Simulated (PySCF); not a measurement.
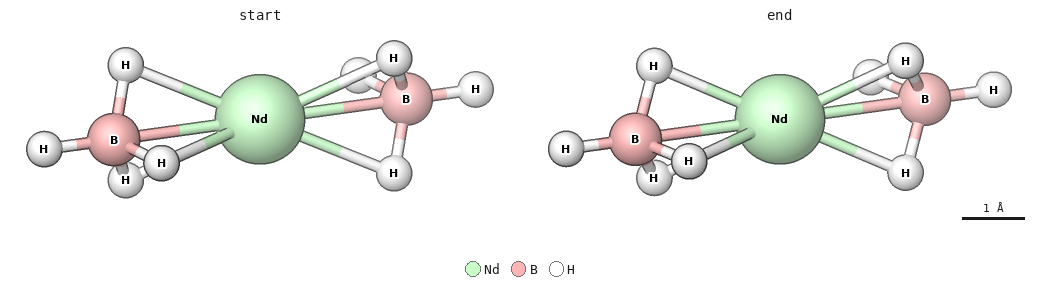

The structure of NdB2H8 (charge +1) before (left) and after (right) a relaxation, at one scale.

The picture is a ball-and-stick view, seen at a tilt.

Theory: RKS r2SCAN, Nd lcecp-1-SVP with ECP49, B def2-SVP, H def2-SVP; non-relativistic Hamiltonian with scalar-relativistic core potentials; density fitting in PySCF 2.14.0. Set-up: symmetry kept (D3d).

What changed between the two?

After 5 geometry steps the energy has fallen by 24.6 kJ/mol. The largest force component goes from 0.58 to 0.012 eV/Å. The largest moves after the best rigid fit, 0.15 Å, are those of H atoms. By element the largest moves are H 0.15 Å, B 0.03 Å. Nd stays in place. Some distances before and after: H–Nd 2.422 → 2.283 Å, B–Nd 2.532 → 2.502 Å, B–H 1.250 → 1.265 Å. Bond angles that change, for instance: H–B–H 109.5° → 103.7°, Nd–B–H 70.6° → 65.3°, H–B–H 109.4° → 114.7°. The run took 48 s on 2 threads of Arm Neoverse N1, with other jobs on the host, peak memory 1.3 GiB.
